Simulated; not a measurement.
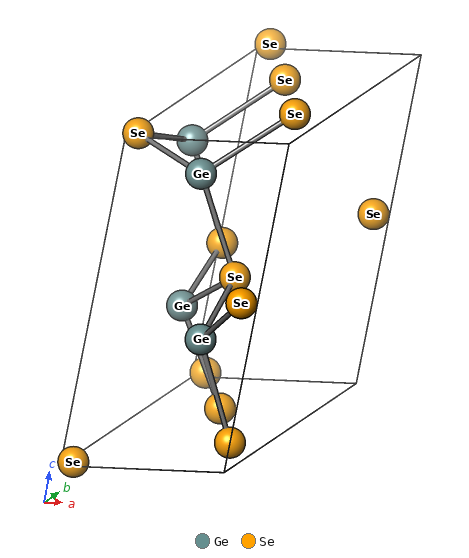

Crystal structure, ball-and-stick style, seen slightly off an axis. Lines trace the edges of the simulation cell.

```xyz
10
Lattice="0.0000 6.6919 0.0000 5.8113 -3.3459 0.0000 3.8026 0.0000 -6.2863" Properties=species:S:1:pos:R:3 pbc="T T T"
Ge    3.8165    2.6924   -5.4998
Ge    1.9152    3.9995   -2.3566
Ge    5.6906   -0.4546   -5.5597
Ge    3.7893    0.4546   -2.4165
Se    5.8148   -2.7698   -0.1018
Se    7.7161    2.7698   -3.2450
Se    5.8278   -0.6190   -3.1438
Se    3.9265    0.6190   -0.0006
Se    5.7942    3.9081   -6.2335
Se    3.8929    2.7838   -3.0903
```

Setup: unnamed code, DFT, PAW plane waves, PBE; wavefunction cutoff 420 eV, k-points on a 6×6×4 grid, Fermi-Dirac smearing of 0.1 eV, no spin polarisation. The pressure of the cell is 13 GPa.

Q: What does a Bader analysis give?

A: Ge +0.78 e; Se -0.54 to -0.51 e.

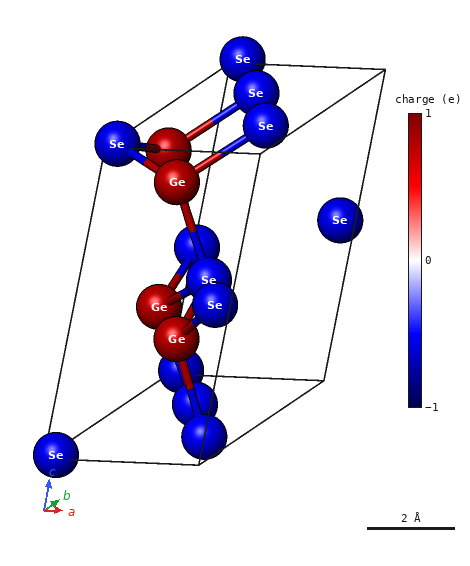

The atoms coloured by those charges.

The picture shows a generated cell, made by putting these elements into a known structure type (the compound may or may not exist in this form); the geometry isn't optimised. The program was used for an electronic-structure calculation on it.

At this level of theory the cell isn't at rest (compressed, at 13 GPa and force components up to 1.4 eV/Å), so its distances can differ from those at equilibrium, the more so the softer the solid.

Time and hardware: the run behind this (10 atoms in its input) took 3.2 min on one thread (processor not recorded). The program was a development build.
